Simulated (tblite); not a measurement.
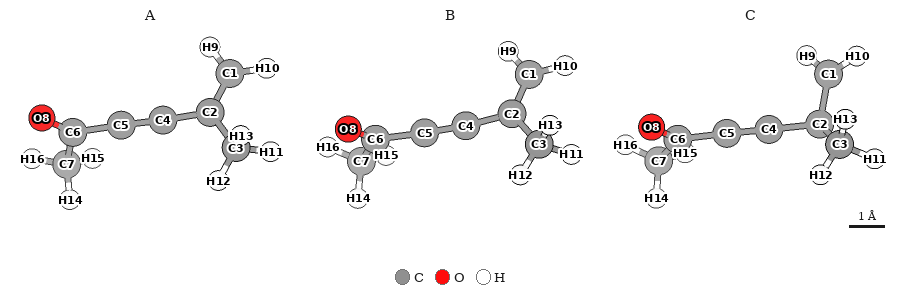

3 geometries from one relaxation of C7H8O (charge +1, multiplicity 2), in shuffled order. A ball-and-stick model, seen at a tilt.

The calculation used tblite, GFN2-xTB geometry optimisation, gas phase. 

Order the frames from highest to lowest energy.

Answer. C, B, A. They are steps 0, 29, 114, at +163.5 kJ/mol, +3.81 kJ/mol relative to the last. The largest move after the best rigid fit is that of H10, 0.63 Å. By element the largest moves are H 0.63 Å, C 0.56 Å, O 0.47 Å. Some distances before and after: C1–C2 1.485 → 1.363 Å, C6–O8 1.270 → 1.187 Å, C2–C4 1.479 → 1.399 Å, C3–H11 1.140 → 1.090 Å. Bond angles that change, for instance: C1–C2–C4 105.9° → 119.3°, C5–C6–C7 116.4° → 106.6°, C6–C7–H15 104.3° → 112.8°. Over 114 geometry steps the energy falls by 163.5 kJ/mol.

The GFN2-xTB geometry optimisation behind this (16 atoms in its input) took 0.76 s on one thread of Intel Xeon at 2.6 GHz, with a peak memory of 0.18 GiB. The host was shared, so the time is rough.
